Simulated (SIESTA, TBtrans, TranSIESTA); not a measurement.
# Pt chain with one bond drawn out by 2.0 Å: electron transport, part 4 of 4

Wanted: T(E) and the current-voltage curve of Pt chain with one bond drawn out by 2.0 Å. The current runs along the third cell vector; the first and last atoms are layers of the leads.

SIESTA 5.4.2, TranSIESTA 5.4.2 and TBtrans 5.4.2; LDA, numerical atomic orbitals (DZP), PseudoDojo norm-conserving files converted to PSML; Green functions with half-infinite leads (the session's first sound run).

So far, transmission at the Fermi level: step 4 (T(E) at 0 V) 0.183; step 8 (bias 0.2 V) 0.182; step 10 (bias 0.4 V) 0.180; step 11 (bias 0.7 V) 0.172; step 14 (case bias reversed, bias -0.1 V) 0.183.

**15. Transmission and current under bias, case bias reversed, bias -0.2 V**

Level of this step: LDA, numerical atomic orbitals (DZP), PseudoDojo norm-conserving files converted to PSML; open system by non-equilibrium Green functions (TBtrans).

The self-consistent run for this step, of the same form as before, is left out; it ended after 15 cycles with 0.03 electron out of balance.

File TBT.fdf:

```
TS.Voltage -0.2 eV
%block TBT.k
  1 0 0 0.0
  0 1 0 0.0
  0 0 1 0.0
%endblock TBT.k
%block TBT.Contour.line
  from -2.0125 eV to 2.0125 eV
  delta 0.025 eV
  method mid-rule
%endblock TBT.Contour.line
TBT.T.Bulk true
TBT.DOS.Gf true
TBT.T.Eig 3
TBT.Elecs.Eta 0.0001 eV
TBT.DOS.A true
TBT.Current.Orb true
%include DEV.fdf
```

On the command line:

```console
$ OMP_NUM_THREADS=1 mpirun -n 4 tbtrans TBT.fdf > reverse.tbt-0.2.out
```

Log:

```text
[set-up: chosen lines alone; mixer, timer, moment and ruler lines and repeats of a warning are left out throughout]
                           *  WELCOME TO TBtrans  *
reinit: Reading from file TBT.fdf
reinit: System Label: DEV
tbt: Number of transport k-points = 1
tbt: Electronic temperature (reference)             =  300.0000 K
tbt: Voltage                                        =   -0.2000 Volts
tbt:           >> Electrodes <<
tbt: >> Left
tbt:   Chemical shift                               =   -0.100000 eV
tbt:   Electronic temperature                       =  300.000000 K
[...]
tbt:   Chemical shift                               =    0.100000 eV
tbt:   Electronic temperature                       =  300.000000 K
tbt:   Electrode self-energy imaginary Eta          =  0.1000E-03 eV
ts:              >> TBtrans contour <<
 Left principal cell is perfect!
 Right principal cell is perfect!
Region (4): [A]-device
  [ 5 -- 8 ]
  [ 1 -- 4 ]
  [ 5 -- 6 ]
  [ 9 -- 12 ]
  [ 7 -- 8 ]
Region (4): [TRI] device region
tbt: [memory] sum of electrode and sparse: 924.977 kB
tbt: Estimated file size of DEV.TBT.nc: 2.192 MB
[...]
Currents (ensure entire Fermi function window):
Left -> Right, V [V] / I [A]: -.200000     V / -.140984E-05 A
Left -> Right, V [V] / P [W]: -.200000     V / -.145791E-06 W
```

The job ended after 2.5 s (4 MPI ranks of Arm Neoverse V2, shared host; peak memory 0.21 GiB).

One spin; bias -0.2 V. Table of transmission by energy, zero at the mean Fermi level:

```csv
energy (eV),transmission
-2.0000,0.0210
-1.7500,0.0273
-1.5000,0.0607
-1.2500,0.0775
-1.0000,0.0905
-0.7500,0.107
-0.5000,0.127
-0.2500,0.153
0.0000,0.182
0.2500,0.203
0.5000,0.219
0.7500,0.230
1.0000,0.244
1.2500,0.261
1.5000,0.281
1.7500,0.305
2.0000,0.333
```

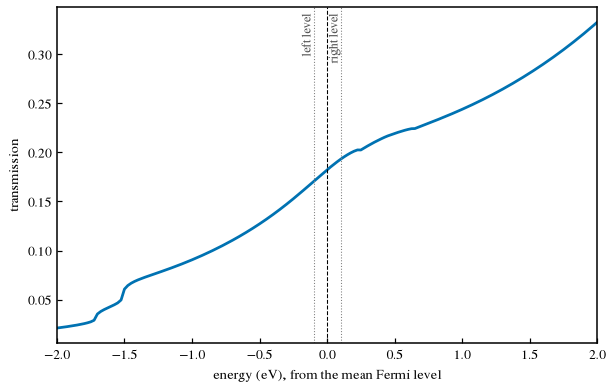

Transmission against energy.

The current is -2.82 μA for both spins, so I/V is 0.182 G0. TBtrans prints one spin, half of that.

**16. The open system under bias, case bias reversed, bias -0.4 V**

This step: LDA, numerical atomic orbitals (DZP), PseudoDojo norm-conserving files converted to PSML; open system by non-equilibrium Green functions (TranSIESTA 5.4.2).

The bias moves on to -0.4 V from the last converged density.

File DEV.fdf:

```
SystemLabel DEV
NumberOfAtoms 12
NumberOfSpecies 1
%block ChemicalSpeciesLabel
  1 78 Pt
%endblock ChemicalSpeciesLabel
LatticeConstant 1.0 Ang
%block LatticeVectors
  9.000000 0.000000 0.000000
  0.000000 9.000000 0.000000
  0.000000 0.000000 30.800000
%endblock LatticeVectors
AtomicCoordinatesFormat Ang
%block AtomicCoordinatesAndAtomicSpecies
  4.500000 4.500000 1.200000 1
  4.500000 4.500000 3.600000 1
  4.500000 4.500000 6.000000 1
  4.500000 4.500000 8.400000 1
  4.500000 4.500000 10.800000 1
  4.500000 4.500000 13.200000 1
  4.500000 4.500000 17.600000 1
  4.500000 4.500000 20.000000 1
  4.500000 4.500000 22.400000 1
  4.500000 4.500000 24.800000 1
  4.500000 4.500000 27.200000 1
  4.500000 4.500000 29.600000 1
%endblock AtomicCoordinatesAndAtomicSpecies
XC.Functional LDA
XC.Authors PW92
PAO.BasisSize DZP
PAO.EnergyShift 0.01 Ry
PAO.SplitNorm 0.15
Mesh.Cutoff 300 Ry
ElectronicTemperature 300 K
Spin non-polarized
MaxSCFIterations 120
SCF.MustConverge true
SCF.DM.Tolerance 0.002
SCF.H.Tolerance 0.03 eV
TS.SCF.DM.Tolerance 0.0001
TS.SCF.H.Tolerance 3.675e-04 Ry
SCF.Mixer.Method Pulay
SCF.Mixer.Weight 0.1
SCF.Mixer.History 4
WriteMullikenPop 1
%block kgrid.MonkhorstPack
  1 0 0 0.0
  0 1 0 0.0
  0 0 5 0.0
%endblock kgrid.MonkhorstPack
%block TS.Elecs
  Left
  Right
%endblock TS.Elecs
%block TS.Elec.Left
  HS ELEC.TSHS
  DM-init bulk
  chemical-potential Left
  semi-inf-direction -A3
  electrode-position 1
  bulk true
  Eta 0.0001 eV
  Out-of-core true
  tbt.Out-of-core false
%endblock TS.Elec.Left
%block TS.Elec.Right
  HS ELEC.TSHS
  DM-init bulk
  chemical-potential Right
  semi-inf-direction +A3
  electrode-position end -1
  bulk true
  Eta 0.0001 eV
  Out-of-core true
  tbt.Out-of-core false
%endblock TS.Elec.Right
%block TS.ChemPots
  Left
  Right
%endblock TS.ChemPots
%block TS.ChemPot.Left
  mu V/2
  contour.eq
    begin
      C-Left
      T-Left
    end
%endblock TS.ChemPot.Left
%block TS.Contour.C-Left
  part circle
  from -120.0 eV + V/2 to -10 kT + V/2
  points 40
  method g-legendre
%endblock TS.Contour.C-Left
%block TS.Contour.T-Left
  part tail
  from prev to inf
  points 10
  method g-fermi
%endblock TS.Contour.T-Left
%block TS.ChemPot.Right
  mu -V/2
  contour.eq
    begin
      C-Right
      T-Right
    end
%endblock TS.ChemPot.Right
%block TS.Contour.C-Right
  part circle
  from -120.0 eV - V/2 to -10 kT - V/2
  points 40
  method g-legendre
%endblock TS.Contour.C-Right
%block TS.Contour.T-Right
  part tail
  from prev to inf
  points 10
  method g-fermi
%endblock TS.Contour.T-Right
TS.Elecs.Neglect.Principal true
TS.Contours.Eq.Pole 2.5 eV
%block TS.Contours.nEq
  neq
%endblock TS.Contours.nEq
%block TS.Contour.nEq.neq
  part line
  from -|V|/2 - 5 kT to |V|/2 + 5 kT
  delta 0.02 eV
  method mid-rule
%endblock TS.Contour.nEq.neq
SaveElectrostaticPotential true
DM.UseSaveDM true
SolutionMethod transiesta
TS.Voltage -0.4 eV
TS.SCF.dQ.Converge false
TS.Contours.nEq.Eta 0.005 eV
```

On the command line:

```console
$ OMP_NUM_THREADS=1 mpirun -n 4 siesta DEV.fdf > reverse.scf-0.4.out
```

Log:

```text
[...]
initatomlists: Number of atoms, orbitals, and projectors:     12   228   384
siesta: k-grid: Number of k-points = 3
ts: Voltage                                         =   -0.4000 Volts
Attempting to read DM, EDM from TSDE file... Succeeded...
InitMesh: MESH = 96 x 96 x 324 = 2985984
[...]
iscf     Eharris(eV)        E_KS(eV)     FreeEng(eV)     dDmax    Ef(eV) dHmax(eV)
[...]
ts-scf:   13   -52437.732453   -52437.720636   -52437.720636  0.000535 -5.564676  0.019359
ts-q:    71.157    71.240     0.784    71.240     0.789 -0.300E-01
[...]
ts-q:    71.157    71.240     0.784    71.240     0.789 -0.301E-01
ts-scf:   16   -52437.731270   -52437.729557   -52437.729557  0.000050 -5.564676  0.003112
[...]
SCF Convergence by DM+H criterion
max |DM_out - DM_in|         :     0.0000502524
max |H_out - H_in|      (eV) :     0.0031124280
     Q(TS) - Q(dev)          :    -0.0300923591
SCF cycle converged after 16 iterations
Total charge                  [Q]  :    215.96991
Excess charge                [dQ]  : -3.00924E-02
siesta:         Total =  -42603.152255
siesta:         Fermi =      -5.564676
dhscf: Vacuum level (max, mean) =    0.353210    0.001919 eV
Job completed
```

It took 8.5 s on 4 MPI ranks; peak memory 1 GiB.

Electrostatic, mean over the points within 1.5 Å of the atoms' projections. Table of potential energy less that at 0 V, bias -0.4 V by z:

```csv
z (Å),"potential energy less that at 0 V, bias -0.4 V (eV)"
0,-0.200
2,-0.194
4,-0.188
6,-0.184
8,-0.190
10,-0.198
12,-0.175
14,-0.182
16,0.0903
18,0.203
20,0.184
22,0.196
24,0.184
26,0.186
28,0.192
30,0.199
```

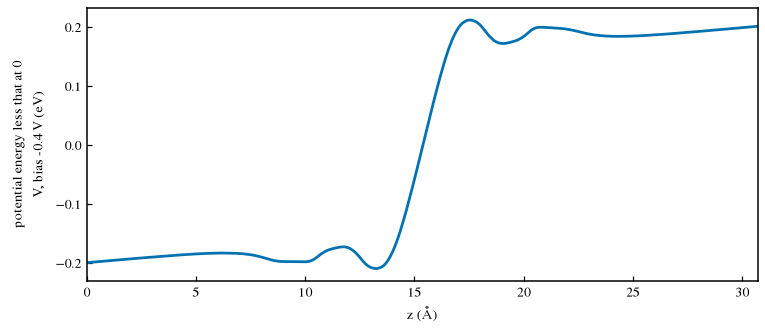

Potential energy less that at 0 V, bias -0.4 V, plotted against z.

The open region is not held to a fixed charge; it ends 0.030 electron under neutrality, which can shift levels.

**17. Transmission and current under bias, case bias reversed, bias -0.4 V**

This step: LDA, numerical atomic orbitals (DZP), PseudoDojo norm-conserving files converted to PSML; open system by non-equilibrium Green functions (TBtrans 5.4.2).

TBT.fdf: that of step 15 with these lines changed.

```diff
@@ -1,2 +1,2 @@
-TS.Voltage -0.2 eV
+TS.Voltage -0.4 eV
 %block TBT.k
```

On the command line:

```console
$ OMP_NUM_THREADS=1 mpirun -n 4 tbtrans TBT.fdf > reverse.tbt-0.4.out
```

Log:

```text
[set-up: chosen lines alone; mixer, timer, moment and ruler lines and repeats of a warning are left out throughout]
                           *  WELCOME TO TBtrans  *
reinit: Reading from file TBT.fdf
reinit: System Label: DEV
tbt: Number of transport k-points = 1
tbt: Electronic temperature (reference)             =  300.0000 K
tbt: Voltage                                        =   -0.4000 Volts
tbt:           >> Electrodes <<
tbt: >> Left
tbt:   Chemical shift                               =   -0.200000 eV
tbt:   Electronic temperature                       =  300.000000 K
[...]
tbt:   Chemical shift                               =    0.200000 eV
tbt:   Electronic temperature                       =  300.000000 K
tbt:   Electrode self-energy imaginary Eta          =  0.1000E-03 eV
ts:              >> TBtrans contour <<
 Left principal cell is perfect!
 Right principal cell is perfect!
Region (4): [A]-device
  [ 5 -- 8 ]
  [ 1 -- 4 ]
  [ 5 -- 6 ]
  [ 9 -- 12 ]
  [ 7 -- 8 ]
Region (4): [TRI] device region
tbt: [memory] sum of electrode and sparse: 924.977 kB
tbt: Estimated file size of DEV.TBT.nc: 2.192 MB
[...]
Currents (ensure entire Fermi function window):
Left -> Right, V [V] / I [A]: -.400000     V / -.276931E-05 A
Left -> Right, V [V] / P [W]: -.400000     V / -.576959E-06 W
```

Wall time 2.4 s (4 MPI ranks); peak memory 0.21 GiB.

One spin; bias -0.4 V. The transmission by energy, zero at the mean Fermi level:

```csv
energy (eV),transmission
-2.0000,0.0211
-1.7500,0.0353
-1.5000,0.0471
-1.2500,0.0786
-1.0000,0.0911
-0.7500,0.107
-0.5000,0.127
-0.2500,0.152
0.0000,0.180
0.2500,0.200
0.5000,0.218
0.7500,0.230
1.0000,0.245
1.2500,0.261
1.5000,0.281
1.7500,0.305
2.0000,0.333
```

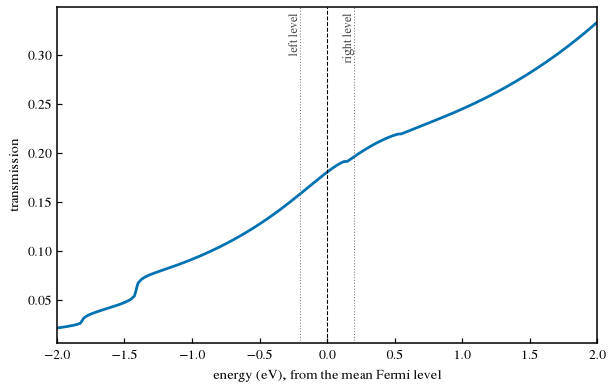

Transmission, plotted against energy.

The current is -5.54 μA for both spins, so I/V is 0.179 G0. TBtrans prints one spin, half of that.

**18. Comparing the runs**

Results by setting:

```csv
bias (V),"current (A, both spins)"
-0.4,-5.54e-6
-0.2,-2.82e-6
-0.1,-1.41e-6
0.1,1.41e-6
0.2,2.82e-6
0.4,5.54e-6
0.7,9.39e-6
```

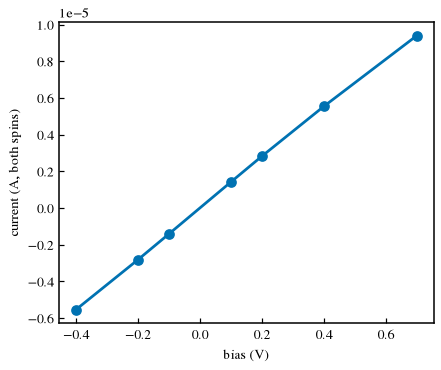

The series as plots.

The runs together. Transmission against energy, zero at the mean Fermi level:

```csv
energy (eV),-0.4 = 0.4,-0.2 = 0.2,-0.1,0.7
-2.0000,0.0211,0.0210,0.0209,0.0217
-1.7500,0.0353,0.0273,0.0267,0.0362
-1.5000,0.0471,0.0607,0.0637,0.0454
-1.2500,0.0786,0.0775,0.0772,0.0775
-1.0000,0.0911,0.0905,0.0903,0.0930
-0.7500,0.107,0.107,0.107,0.108
-0.5000,0.127,0.127,0.127,0.127
-0.2500,0.152,0.153,0.153,0.151
0.0000,0.180,0.182,0.183,0.172
0.2500,0.200,0.203,0.206,0.195
0.5000,0.218,0.219,0.219,0.214
0.7500,0.230,0.230,0.229,0.231
1.0000,0.245,0.244,0.244,0.246
1.2500,0.261,0.261,0.261,0.262
1.5000,0.281,0.281,0.281,0.282
1.7500,0.305,0.305,0.305,0.306
2.0000,0.333,0.333,0.333,0.334
```

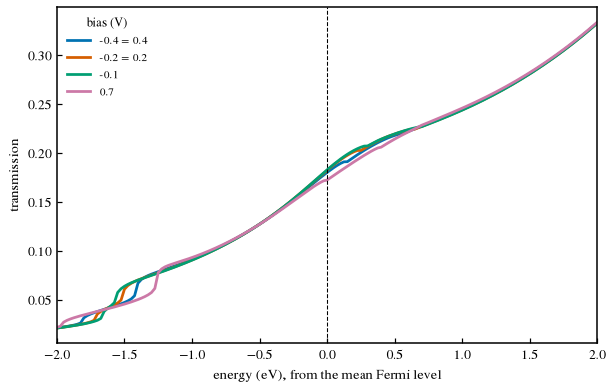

Transmission, plotted against energy.

**19. The I-V curve, case bias reversed**

This step: LDA, numerical atomic orbitals (DZP), PseudoDojo norm-conserving files converted to PSML; open system by non-equilibrium Green functions (SIESTA post-processed).

Table of current through one cell, both spins by bias:

```csv
bias (V),self-consistent (μA),from the zero-bias transmission (μA)
0.000,0,0
-0.100,-1.41,-1.42
-0.200,-2.82,-2.83
-0.400,-5.54,-5.64
```

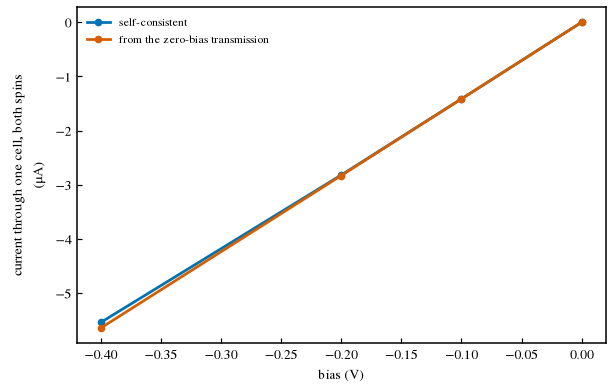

Current through one cell, both spins, plotted against bias.

**20. Outcome**

| Property | Result |
| --- | --- |
| conductance, first run | 0.183 G₀ |
| current at 0.7 V, first run | 9.39 μA |
| current at -0.4 V, bias reversed | -5.54 μA |

**Reading.** The junction conducts 0.183 G0 at zero bias and carries 9.39 μA at 0.7 V. At ±0.4 V the two polarities carry the same current, as the symmetry of the junction demands. The junction passes 4.6 % of what the lead's channels allow. At 0.7 V the self-consistent current is 0.96 times what the zero-bias transmission gives. The geometry stands as built, unrelaxed; at zero bias the first case bears forces up to 1.8 eV/Å on atoms away from the electrode layers. No spin polarisation was allowed, although thin structures of Pt can carry moments. The leads are evenly spaced chains of single atoms, an idealisation: real ones can dimerise or buckle, and some carry moments. Spin-orbit coupling is left out. Of the session's 22 records, 5 are not shown: repeated electrode runs and relaxations, cycles of the same form as earlier ones, some side tests of settings, or summaries that rest on unsound runs.

[Logs are printed without paths, hosts, clocks, repeated set-up lines and the standing remarks that a program may print on its own settings, such as how far it seeks lower states.]

[Hosts, paths, dates, database ids (printed as entryN), source tags and the programs' standing remarks are cut or masked in the printed files.]

[The hand estimate by Mott's formula is printed only where it lies within 25 % of the full integral.]
